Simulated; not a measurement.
## Al₄N₄F: single-point calculation (part 2 of 3)

Al₄N₄F (slab, 9 atoms in the cell); DFT LDA, scalar-relativistic, plane waves, PAW, PAW set soft_1, spin-polarised; cutoff 420 eV, 9×6×1 k-mesh, Gaussian smearing of 0.05 eV, collinear spins. The structure derives from an entry of the Crystallography Open Database.

Geometry of the input (Å; fractional positions):
```
3.0887  0.0000  0.0000
0.0000  4.9430  0.0000
0.0000  0.0000  20.5039
Al 0.0000  0.9985  0.1951
N  0.0000  0.6165  0.1951
Al 0.5000  0.4985  0.2386
N  0.5000  0.1165  0.2386
Al 0.5000  0.9929  0.3302
N  0.5000  0.6150  0.3291
Al 0.0000  0.4657  0.3580
N  0.0000  0.1126  0.3660
F  0.0000  0.1126  0.4216
```

## Log, continued
```
SCF iter   1: F=—  HF=-4352.803454 eV  |F-HF|=—  |Δ(HF+E_count)|=         —  Δρ=5.32e-2 (↑5.13e-2 ↓5.32e-2)  dr2=3.94e1  dr2_m=1.10e0  M=0.096 μB ∫|m|=0.191 μB  β_m=0.30  ethr=3.10e-3  p=-0.000 e·Å  D=-1.11e-6 V/Å  ΔV_dip=0.00 eV  dr2_dipole=1.14e0  V_vac-E_F(+/−)=5.91/5.91 eV  ⟨swp⟩=10.1  Hψ=7666  notcnv=0  defer=18
efield: sawtooth ramp at fractional position 0.7883 (placed from the atoms, in the widest stretch of the axis that holds none; the zero of the levels goes with the place), width 0.0400; the density the first Hamiltonian is built on has a dipole p = -0.000 e·Å; the dipole correction subtracts the counter field D = -1.11e-6 V/Å, which shifts the + side's vacuum level by +0.00 eV against the − side's; the planar-averaged density in the ramp window peaks in size at 1.9e-6 e/Å³
preconditioner: auto → LDOS  [metal: Δε(μ)=0.014 eV  Ē_g=13.054 eV  σ=0.050 eV  W_gap=0.15  n_scr=30 (ndim 8)  ℏωp=12.1 eV  f_vac=0.608  D(μ)=3.54/eV (n_scr^D=18)]
spin=Collinear: LDOS preconditioning applied to the charge; magnetization (m = ρ↑ − ρ↓) channel mixes plain (no charge-response kernel on spin).
SCF iter   2: F=—  HF=-4347.510057 eV  |F-HF|=—  |Δ(HF+E_count)|=    5.29e0  Δρ=3.68e-2 (↑3.59e-2 ↓3.68e-2)  dr2=2.14e1  dr2_m=5.98e-1  M=0.039 μB ∫|m|=0.123 μB  β_m=0.30  ethr=3.10e-3  p=0.012 e·Å  D=6.75e-3 V/Å  ΔV_dip=-0.14 eV  dr2_dipole=6.07e-1  V_vac-E_F(+/−)=5.53/5.67 eV  ⟨swp⟩=2.3  Hψ=2436  notcnv=0  defer=169  κ⁻¹=1.0e0(r=1)
preconditioner: auto → Resta (q_TF=auto, 1.928 Å⁻¹)  ε∞=1.9  [insulator: Δε(μ)=0.100 eV  Ē_g=13.523 eV  σ=0.050 eV  W_gap=0.60  n_scr=30 (ndim 8)  ℏωp=12.7 eV  f_vac=0.609  D(μ)=2.69/eV (n_scr^D=8)  ε∞_Penn≈1.9  vacuum switching on, ρ_ref=1.3e-2 e/Å³]
spin=Collinear: Resta preconditioning applied to the charge; magnetization (m = ρ↑ − ρ↓) channel mixes plain (no charge-response kernel on spin).
SCF iter   3: F=—  HF=-4341.598955 eV  |F-HF|=—  |Δ(HF+E_count)|=    5.91e0  Δρ=1.52e-2 (↑1.49e-2 ↓1.52e-2)  dr2=1.44e0  dr2_m=3.19e-1  M=0.018 μB ∫|m|=0.088 μB  β_m=0.30  ethr=3.10e-3  p=0.082 e·Å  D=4.75e-2 V/Å  ΔV_dip=-0.97 eV  dr2_dipole=6.88e-2  V_vac-E_F(+/−)=3.76/4.73 eV  ⟨swp⟩=5.2  Hψ=3328  notcnv=0  defer=173  κ⁻¹=1.7e-2(r=2)
SCF iter   4: F=—  HF=-4341.506130 eV  |F-HF|=—  |Δ(HF+E_count)|=   9.28e-2  Δρ=1.02e-2 (↑1.02e-2 ↓9.70e-3)  dr2=3.55e0  dr2_m=1.69e-1  M=0.036 μB ∫|m|=0.085 μB  β_m=0.30  ethr=3.10e-3  p=-0.022 e·Å  D=-1.27e-2 V/Å  ΔV_dip=0.26 eV  dr2_dipole=1.33e0  V_vac-E_F(+/−)=4.04/3.78 eV  ⟨swp⟩=3.0  Hψ=1859  notcnv=0  defer=139  κ⁻¹=1.6e-2(r=3)
SCF iter   5: F=—  HF=-4341.301559 eV  |F-HF|=—  |Δ(HF+E_count)|=   2.05e-1  Δρ=7.57e-3 (↑6.97e-3 ↓7.57e-3)  dr2=2.95e-1  dr2_m=9.18e-2  M=0.015 μB ∫|m|=0.058 μB  β_m=0.30  ethr=3.10e-3  p=0.070 e·Å  D=4.07e-2 V/Å  ΔV_dip=-0.83 eV  dr2_dipole=5.63e-2  V_vac-E_F(+/−)=3.43/4.26 eV  ⟨swp⟩=3.4  Hψ=2021  notcnv=0  defer=150  κ⁻¹=1.4e-3(r=4)
SCF iter   6: F=—  HF=-4341.280838 eV  |F-HF|=—  |Δ(HF+E_count)|=   2.07e-2  Δρ=4.68e-3 (↑4.68e-3 ↓4.11e-3)  dr2=6.49e-2  dr2_m=5.07e-2  M=0.037 μB ∫|m|=0.061 μB  β_m=0.30  ethr=7.56e-4  p=0.034 e·Å  D=1.95e-2 V/Å  ΔV_dip=-0.40 eV  dr2_dipole=2.02e-2  V_vac-E_F(+/−)=3.61/4.01 eV  ⟨swp⟩=4.0  Hψ=2108  notcnv=0  defer=138  κ⁻¹=2.5e-4(r=5)
SCF iter   7: F=—  HF=-4341.285891 eV  |F-HF|=—  |Δ(HF+E_count)|=   5.05e-3  Δρ=3.25e-3 (↑3.25e-3 ↓3.21e-3)  dr2=3.37e-2  dr2_m=2.78e-2  M=0.029 μB ∫|m|=0.049 μB  β_m=0.38  ethr=1.66e-4  p=0.045 e·Å  D=2.59e-2 V/Å  ΔV_dip=-0.53 eV  dr2_dipole=1.28e-2  V_vac-E_F(+/−)=3.57/4.10 eV  ⟨swp⟩=2.1  Hψ=1264  notcnv=0  defer=143
Mixer restart at iter 7: flushing history
spin-set hold released at iteration 7 (site moments contracting): the magnetisation degrees of freedom join the quasi-Newton model from the next iteration; the mixer history was flushed
SCF iter   8: F=—  HF=-4341.320687 eV  |F-HF|=—  |Δ(HF+E_count)|=   3.48e-2  Δρ=3.27e-3 (↑3.27e-3 ↓2.68e-3)  dr2=8.52e-1  dr2_m=1.25e-2  M=0.031 μB ∫|m|=0.044 μB  β_m=0.38  ethr=8.65e-5  p=0.009 e·Å  D=5.42e-3 V/Å  ΔV_dip=-0.11 eV  dr2_dipole=3.55e-1  V_vac-E_F(+/−)=3.81/3.92 eV  ⟨swp⟩=3.8  Hψ=1786  notcnv=0  defer=142  κ⁻¹=1.0e0(r=1)
density mixer auto → broyden: no gap read (density of states about μ 0.63 of a free-electron gas's, 30 screened modes)
SCF iter   9: F=—  HF=-4341.289601 eV  |F-HF|=—  |Δ(HF+E_count)|=   3.11e-2  Δρ=2.06e-3 (↑2.06e-3 ↓2.00e-3)  dr2=3.56e-3  dr2_m=1.10e-2  M=0.035 μB ∫|m|=0.047 μB  β_m=0.30  ethr=8.65e-5  p=0.039 e·Å  D=2.26e-2 V/Å  ΔV_dip=-0.46 eV  dr2_dipole=6.70e-4  V_vac-E_F(+/−)=3.63/4.09 eV  ⟨swp⟩=3.0  Hψ=1618  notcnv=0  defer=144  κ⁻¹=7.1e-4(r=2)
SCF iter  10: F=—  HF=-4341.293135 eV  |F-HF|=—  |Δ(HF+E_count)|=   3.53e-3  Δρ=1.94e-4 (↑1.93e-4 ↓1.94e-4)  dr2=1.93e-4  dr2_m=6.59e-5  M=0.041 μB ∫|m|=0.043 μB  β_m=0.44  ethr=9.14e-6  p=0.035 e·Å  D=2.02e-2 V/Å  ΔV_dip=-0.41 eV  dr2_dipole=1.36e-5  V_vac-E_F(+/−)=3.68/4.10 eV  ⟨swp⟩=2.3  Hψ=1999  notcnv=0  defer=145  κ⁻¹=2.6e-5(r=3)
SCF iter  11: F=—  HF=-4341.293347 eV  |F-HF|=—  |Δ(HF+E_count)|=   2.12e-4  Δρ=1.10e-4 (↑1.06e-4 ↓1.10e-4)  dr2=4.51e-5  dr2_m=2.31e-5  M=0.049 μB ∫|m|=0.049 μB  β_m=0.56  ethr=4.94e-7  p=0.035 e·Å  D=2.00e-2 V/Å  ΔV_dip=-0.41 eV  dr2_dipole=2.50e-6  V_vac-E_F(+/−)=3.69/4.10 eV  ⟨swp⟩=2.0  Hψ=1631  notcnv=0  defer=145  κ⁻¹=1.3e-5(r=4)
SCF iter  12: F=—  HF=-4341.293560 eV  |F-HF|=—  |Δ(HF+E_count)|=   2.13e-4  Δρ=9.74e-5 (↑8.93e-5 ↓9.74e-5)  dr2=1.13e-5  dr2_m=2.20e-5  M=0.061 μB ∫|m|=0.061 μB  β_m=0.77  ethr=1.16e-7  p=0.035 e·Å  D=2.00e-2 V/Å  ΔV_dip=-0.41 eV  dr2_dipole=2.32e-8  V_vac-E_F(+/−)=3.69/4.10 eV  ⟨swp⟩=2.2  Hψ=1747  notcnv=0  defer=145  κ⁻¹=4.3e-6(r=5)
SCF iter  13: F=—  HF=-4341.293738 eV  |F-HF|=—  |Δ(HF+E_count)|=   1.79e-4  Δρ=1.23e-4 (↑1.23e-4 ↓1.18e-4)  dr2=1.53e-5  dr2_m=4.09e-5  M=0.084 μB ∫|m|=0.084 μB  β_m=1.20  ethr=2.89e-8  p=0.035 e·Å  D=2.00e-2 V/Å  ΔV_dip=-0.41 eV  dr2_dipole=5.21e-6  V_vac-E_F(+/−)=3.69/4.10 eV  ⟨swp⟩=2.4  Hψ=1873  notcnv=0  defer=145  κ⁻¹=3.0e-4(r=5)
SCF iter  14: F=—  HF=-4341.294217 eV  |F-HF|=—  |Δ(HF+E_count)|=   4.79e-4  Δρ=1.73e-4 (↑1.73e-4 ↓1.59e-4)  dr2=5.64e-5  dr2_m=7.46e-5  M=0.129 μB ∫|m|=0.130 μB  β_m=1.20  ethr=2.89e-8  p=0.035 e·Å  D=2.01e-2 V/Å  ΔV_dip=-0.41 eV  dr2_dipole=1.80e-5  V_vac-E_F(+/−)=3.69/4.11 eV  ⟨swp⟩=3.3  Hψ=2216  notcnv=0  defer=145  κ⁻¹=2.4e-4(r=6)
SCF iter  15: F=—  HF=-4341.294890 eV  |F-HF|=—  |Δ(HF+E_count)|=   6.73e-4  Δρ=2.21e-4 (↑2.21e-4 ↓1.62e-4)  dr2=1.22e-3  dr2_m=8.38e-5  M=0.168 μB ∫|m|=0.169 μB  β_m=1.20  ethr=2.89e-8  p=0.035 e·Å  D=2.02e-2 V/Å  ΔV_dip=-0.41 eV  dr2_dipole=4.98e-4  V_vac-E_F(+/−)=3.69/4.11 eV  ⟨swp⟩=3.3  Hψ=2339  notcnv=0  defer=145  κ⁻¹=2.3e-4(r=6)
SCF iter  16: F=—  HF=-4341.295605 eV  |F-HF|=—  |Δ(HF+E_count)|=   7.15e-4  Δρ=1.75e-4 (↑1.31e-4 ↓1.75e-4)  dr2=1.33e-3  dr2_m=2.84e-5  M=0.251 μB ∫|m|=0.253 μB  β_m=1.20  ethr=2.89e-8  p=0.037 e·Å  D=2.17e-2 V/Å  ΔV_dip=-0.44 eV  dr2_dipole=5.19e-4  V_vac-E_F(+/−)=3.69/4.13 eV  ⟨swp⟩=4.3  Hψ=2902  notcnv=0  defer=145
Mixer restart at iter 16: flushing history
SCF iter  17: F=—  HF=-4341.296416 eV  |F-HF|=—  |Δ(HF+E_count)|=   8.11e-4  Δρ=3.63e-4 (↑3.63e-4 ↓2.54e-4)  dr2=1.72e-2  dr2_m=3.25e-5  M=0.233 μB ∫|m|=0.236 μB  β_m=1.20  ethr=2.89e-8  p=0.045 e·Å  D=2.57e-2 V/Å  ΔV_dip=-0.53 eV  dr2_dipole=7.20e-3  V_vac-E_F(+/−)=3.66/4.18 eV  ⟨swp⟩=3.6  Hψ=2615  notcnv=0  defer=145  κ⁻¹=1.0e0(r=1)
SCF iter  18: F=—  HF=-4341.295611 eV  |F-HF|=—  |Δ(HF+E_count)|=   8.05e-4  Δρ=6.31e-5 (↑5.48e-5 ↓6.31e-5)  dr2=1.53e-5  dr2_m=5.97e-6  M=0.250 μB ∫|m|=0.252 μB  β_m=1.20  ethr=2.89e-8  p=0.039 e·Å  D=2.25e-2 V/Å  ΔV_dip=-0.46 eV  dr2_dipole=8.86e-8  V_vac-E_F(+/−)=3.68/4.15 eV  ⟨swp⟩=3.1  Hψ=2380  notcnv=0  defer=145  κ⁻¹=4.3e-4(r=2)
SCF iter  19: F=—  HF=-4341.295655 eV  |F-HF|=—  |Δ(HF+E_count)|=   4.38e-5  Δρ=4.30e-5 (↑3.64e-5 ↓4.30e-5)  dr2=5.91e-6  dr2_m=3.31e-6  M=0.255 μB ∫|m|=0.257 μB  β_m=1.20  ethr=2.89e-8  p=0.039 e·Å  D=2.25e-2 V/Å  ΔV_dip=-0.46 eV  dr2_dipole=8.46e-7  V_vac-E_F(+/−)=3.68/4.15 eV  ⟨swp⟩=2.5  Hψ=1641  notcnv=0  defer=145  κ⁻¹=5.6e-5(r=3)
SCF iter  20: F=—  HF=-4341.295689 eV  |F-HF|=—  |Δ(HF+E_count)|=   3.42e-5  Δρ=2.17e-5 (↑1.53e-5 ↓2.17e-5)  dr2=5.30e-6  dr2_m=7.24e-7  M=0.261 μB ∫|m|=0.263 μB  β_m=1.20  ethr=1.52e-8  p=0.039 e·Å  D=2.26e-2 V/Å  ΔV_dip=-0.46 eV  dr2_dipole=2.16e-6  V_vac-E_F(+/−)=3.68/4.14 eV  ⟨swp⟩=2.5  Hψ=1784  notcnv=0  defer=145  κ⁻¹=1.4e-5(r=4)
SCF iter  21: F=—  HF=-4341.295695 eV  |F-HF|=—  |Δ(HF+E_count)|=   6.33e-6  Δρ=6.18e-6 (↑5.61e-6 ↓6.18e-6)  dr2=1.17e-6  dr2_m=2.23e-8  M=0.265 μB ∫|m|=0.266 μB  β_m=1.20  ethr=1.36e-8  p=0.039 e·Å  D=2.27e-2 V/Å  ΔV_dip=-0.47 eV  dr2_dipole=4.61e-7  V_vac-E_F(+/−)=3.68/4.14 eV  ⟨swp⟩=2.5  Hψ=1616  notcnv=0  defer=145  κ⁻¹=2.4e-6(r=5)
SCF iter  22: F=—  HF=-4341.295696 eV  |F-HF|=—  |Δ(HF+E_count)|=   7.05e-7  Δρ=2.03e-6 (↑1.86e-6 ↓2.03e-6)  dr2=8.53e-8  dr2_m=6.21e-10  M=0.265 μB ∫|m|=0.267 μB  β_m=1.20  ethr=2.56e-10  p=0.039 e·Å  D=2.28e-2 V/Å  ΔV_dip=-0.47 eV  dr2_dipole=1.48e-8  V_vac-E_F(+/−)=3.68/4.14 eV  ⟨swp⟩=23.0  Hψ=12866  notcnv=0  κ⁻¹=4.4e-7(r=6)
SCF iter  23: F=—  HF=-4341.295696 eV  |F-HF|=—  |Δ(HF+E_count)|=   2.22e-7  Δρ=1.17e-6 (↑9.89e-7 ↓1.17e-6)  dr2=5.76e-9  dr2_m=2.38e-9  M=0.265 μB ∫|m|=0.267 μB  β_m=1.20  ethr=2.19e-10  p=0.039 e·Å  D=2.28e-2 V/Å  ΔV_dip=-0.47 eV  dr2_dipole=7.20e-10  V_vac-E_F(+/−)=3.68/4.14 eV  ⟨swp⟩=10.8  Hψ=7794  notcnv=0  κ⁻¹=6.3e-8(r=7)
SCF iter  24: F=—  HF=-4341.295696 eV  |F-HF|=—  |Δ(HF+E_count)|=   4.42e-8  Δρ=3.34e-7 (↑3.08e-7 ↓3.34e-7)  dr2=8.54e-10  dr2_m=9.36e-11  M=0.265 μB ∫|m|=0.267 μB  β_m=1.20  ethr=1.48e-11  p=0.039 e·Å  D=2.28e-2 V/Å  ΔV_dip=-0.47 eV  dr2_dipole=9.87e-11  V_vac-E_F(+/−)=3.68/4.14 eV  ⟨swp⟩=9.7  Hψ=7122  notcnv=0  κ⁻¹=1.7e-8(r=8)
iter 25 did not close the SCF: its close was put off for the exchange–correlation potential of the local minority spin (scf_convergence_deferred on its scf_iter line)
SCF iter  25: F=-4341.295696 eV  HF=-4341.295696 eV  |F-HF|=2.94e-10  |Δ(HF+E_count)|=   4.34e-9  Δρ=1.18e-7 (↑1.18e-7 ↓1.14e-7)  dr2=1.18e-10  dr2_m=1.15e-12  M=0.265 μB ∫|m|=0.267 μB  β_m=1.20  ethr=2.19e-12  p=0.039 e·Å  D=2.28e-2 V/Å  ΔV_dip=-0.47 eV  dr2_dipole=2.56e-12  V_vac-E_F(+/−)=3.68/4.14 eV  ⟨swp⟩=8.3  Hψ=6171  notcnv=0  κ⁻¹=4.8e-9(r=8)
SCF iter  26: F=-4341.295696 eV  HF=-4341.295696 eV  |F-HF|=1.91e-11  |Δ(HF+E_count)|=   1.31e-7  Δρ=6.10e-8 (↑6.10e-8 ↓5.73e-8)  dr2=2.74e-11  dr2_m=6.33e-13  M=0.265 μB ∫|m|=0.267 μB  ethr=1.00e-12  p=0.039 e·Å  D=2.28e-2 V/Å  ΔV_dip=-0.47 eV  dr2_dipole=1.24e-13  V_vac-E_F(+/−)=3.68/4.14 eV  ⟨swp⟩=7.7  Hψ=6442  notcnv=0
SCF 1 converged in 26 iterations: F = -4341.295696 eV  dr2 = 2.74e-11
  greatest PAW one-centre occupation: 0.935 electrons in one spin orbital (limit 2), on the F atom at site 8 (counted from 0), in its partial waves of l = 0
```

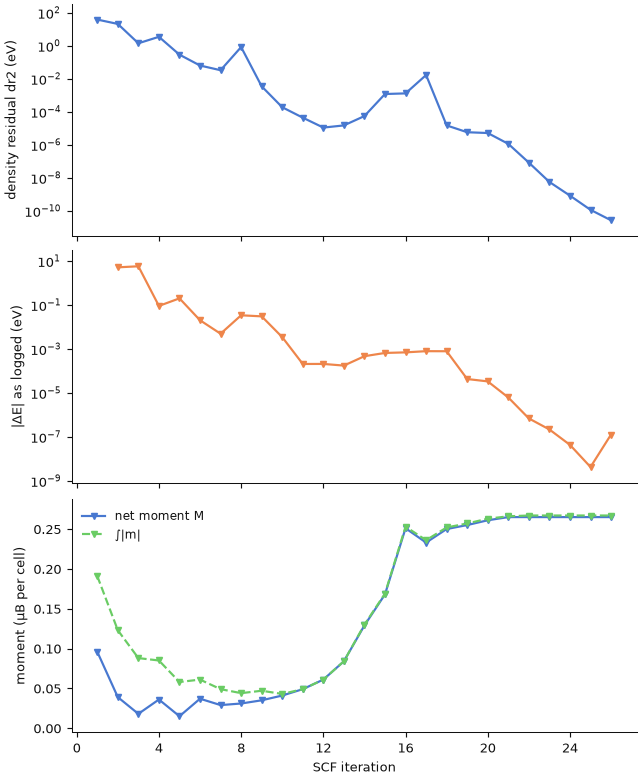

**Figure 1.** Convergence of the self-consistent field: density residual dr2, size of the energy change and magnetic moment against the SCF iteration. The residual falls unevenly and jumps up by a factor of two or more 5 times on the way down. The net moment goes from 0.1 to 0.3 μB per cell.

Cost: the LDA single point behind this (9 atoms in its input) took 95 s (wall time) on one thread of Arm Neoverse V2, with a peak memory of 0.57 GiB. Launch command: `dft run input.yaml --threads 1 --pin off --max-ram 3072MiB --backend cpu --events-out ev --progress --plain --runs-dir out`. The host was shared with other jobs. The program was a development build.
